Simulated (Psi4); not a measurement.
# CH3N (SMILES C=N) at HF/def2-TZVP (density fitting, sweep point 2)

We compute energy and forces of CH3N. The job is set up through a Python script.

The calculation is run with Psi4 1.11.

5 further runs of the same task are left out: 5 set aside as unsound or not needed.

### 1 The structure to begin with

CH3N has 5 atoms, charge 0, and is taken as a singlet. As SMILES, `C=N`. The coordinates come from a PBE0-D4/def2-TZVP relaxation.

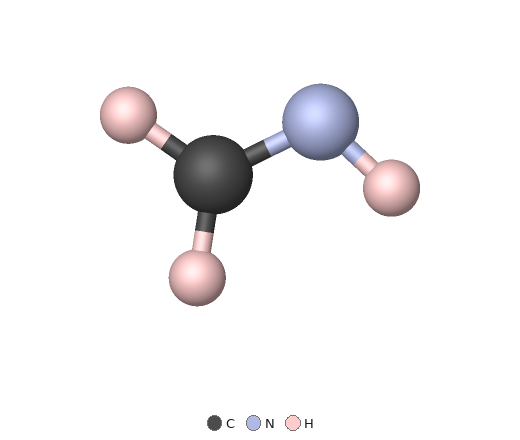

The structure, seen from a chosen angle (carbon dark grey, nitrogen light blue, hydrogen pink).

### 2 Energy and gradient at HF/def2-TZVP (density fitting, sweep point 2)

Contents of calc.py:

```python
import psi4

psi4.set_memory(1600000000)
psi4.set_num_threads(1)
psi4.core.set_output_file('run.log', False)

m = psi4.geometry("""
0 1
C     -0.037200    -0.386500     0.038000
N      0.623200     0.654300    -0.225900
H     -1.090200    -0.400600     0.342700
H      0.457500    -1.356900    -0.036200
H      0.046700     1.489800    -0.118600
symmetry c1
""")

options = {'basis': 'def2-TZVP', 'scf_type': 'df', 'soscf': True}
psi4.set_options(options)

result, w = psi4.gradient("hf", molecule=m, return_wfn=True)
print('gradient / Eh bohr^-1')
print(result.np.round(6))
print(f'energy = {w.energy():.10f} Eh')
```

Command:

```sh
python calc.py
```

run.log:

```text
[...]
  Running in c1 symmetry.
[...]
  Nuclear repulsion =   33.051917185351492
[...]
  Multiplicity = 1
[...]
  Nalpha       = 8
  Nbeta        = 8
[...]
    Number of basis functions: 80
[...]
   @DF-RHF iter   1:   -94.00030320729508   -6.68003e-01   4.64974e-03 ADIIS/DIIS
[...]
   @DF-RHF iter   6:   -94.07012626420304   -2.07891e-10   6.52065e-09 SOSCF, nmicro=conv
[...]
    Orbital Energies [Eh]
    ---------------------
    Doubly Occupied:
       1A    -15.562270     2A    -11.282193     3A     -1.213154
       4A     -0.842662     5A     -0.686634     6A     -0.605298
       7A     -0.453305     8A     -0.430016
[...]
  @DF-RHF Final Energy:   -94.07012626420304
   => Energetics <=
    Nuclear Repulsion Energy =             33.0519171853514919
    One-Electron Energy =                -192.0930231121552367
    Two-Electron Energy =                  64.9709796626006977
    Total Energy =                        -94.0701262642030400
[...]
 Multipole Moments:
 ------------------------------------------------------------------------------------
     Multipole            Electronic (a.u.)      Nuclear  (a.u.)        Total (a.u.)
 ------------------------------------------------------------------------------------
 L = 1.  Multiply by 2.5417464519 to convert [e a0] to [Debye]
 Dipole X            :          0.4805654           -1.2954626           -0.8148973
 Dipole Y            :          0.4475474           -0.6646495           -0.2171021
 Dipole Z            :         -0.1701814            0.4205186            0.2503372
 Magnitude           :                                                    0.8796929
[...]
  -Total Gradient:
     Atom            X                  Y                   Z
    ------   -----------------  -----------------  -----------------
       1       -0.009141944726    -0.009620977341     0.003313084950
       2        0.022112512710     0.007152630576    -0.006879720266
       3       -0.008781266082    -0.001426734738     0.002634587046
       4        0.004121091202    -0.007317736713    -0.000672182301
       5       -0.008310393104     0.011212818217     0.001604230571
[...]
```

On the terminal:

```text
gradient / Eh bohr^-1
[[-0.009142 -0.009621  0.003313]
 [ 0.022113  0.007153 -0.00688 ]
 [-0.008781 -0.001427  0.002635]
 [ 0.004121 -0.007318 -0.000672]
 [-0.00831   0.011213  0.001604]]
energy = -94.0701262642 Eh
```

It took 3.9 s on 1 thread of Intel Xeon Platinum 8259CL at 2.50GHz (Skylake/Cascade Lake), shared host; peak memory 0.21 GiB.

### 3 What came out

Level: HF/def2-TZVP (density fitting, sweep point 2).

```
                quantity         value
            total energy  -94.07013 Eh
           dipole moment        2.24 D
             HOMO energy     -11.70 eV
             LUMO energy       3.68 eV
           HOMO–LUMO gap      15.39 eV
largest force on an atom    1.246 eV/Å
```

**Reading.** The largest force is 1.25 eV/Å: the shape isn't a stationary point for this species at this level.
